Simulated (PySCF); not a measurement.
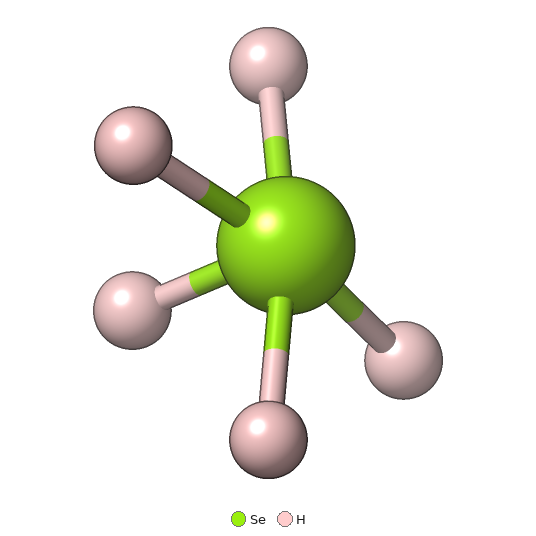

A ball-and-stick model of a molecule.

Charge −1, singlet. The computed structure is the end point of a PBE0/def2-TZVPD optimisation.

Description:

It has 6 atoms: 5 hydrogen and 1 selenium (H₅Se⁻). The point group is C4v. Coordination: 1 Se square pyramidal.

The parts below concern this one geometry. Atoms keep their numbers from picture to picture.

Geometry

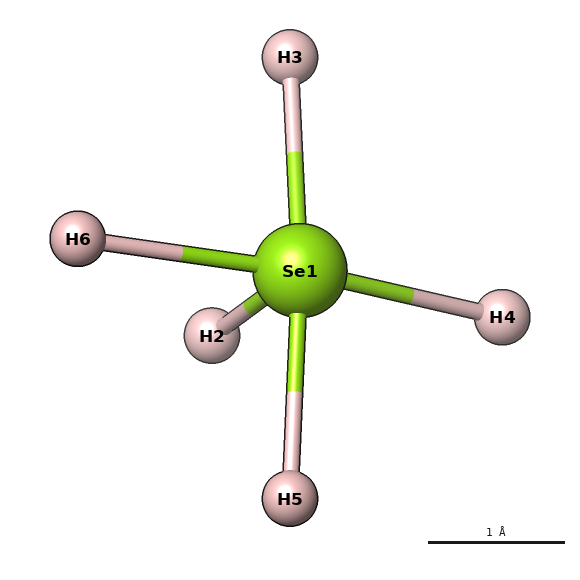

The atoms are numbered.

What are the angles H2–Se1–H3, H3–Se1–H4?

```tsv
angle	degrees
H2–Se1–H3	84.6
H3–Se1–H4	89.5
```

Charges

The questions are on atomic polar tensor charges. Method: RKS-based PBE0, Se def2-TZVPD, H def2-TZVPD; non-relativistic; density fitting (PySCF 2.14.0).

List the atomic polar tensor charges.

| atom | value (e) |
| --- | --- |
| Se1 | 1.53 |
| H2 | −0.07 |
| H3 | −0.61 |
| H4 | −0.61 |
| H5 | −0.61 |
| H6 | −0.61 |

Vibrations

Harmonic vibrations computed with RKS-based PBE0, Se def2-TZVPD, H def2-TZVPD; non-relativistic; density fitting (PySCF 2.14.0) at a stationary point of the same level.

How many vibrational modes are there, and where do they lie?

Answer. 12 modes: 601, 601, 620, 875, 890, 932, 932, 1086, 1086, 1445, 1499, 2504 cm⁻¹.

Levels of theory compared

Program: PySCF 2.14.0.

At this fixed geometry, give vertical IP (eV) at these levels: B3LYP/def2-TZVPD; HF/def2-TZVPD; M06-L/def2-TZVPD; MP2/def2-TZVPD; PBE/def2-TZVPD; PBE0/def2-TZVPD; TPSSh/def2-TZVPD; r2SCAN/def2-TZVPD; revPBE/def2-TZVPD.

```
            level  vertical IP (eV)
 B3LYP/def2-TZVPD              1.80
    HF/def2-TZVPD              0.92
 M06-L/def2-TZVPD              1.55
   MP2/def2-TZVPD              1.76
   PBE/def2-TZVPD              1.67
  PBE0/def2-TZVPD              1.66
 TPSSh/def2-TZVPD              1.66
r2SCAN/def2-TZVPD              1.65
revPBE/def2-TZVPD              1.63
```

For an anion this ionisation energy is the vertical detachment energy.

Cost: 10 timed runs behind this (inputs of 6 atoms) took 1.2 to 44 s of wall time each (median 13 s), on 2 threads of Intel Xeon at 2.5 GHz (Skylake/Cascade Lake), where recorded. Some hosts were shared with other jobs, which can slow a run.
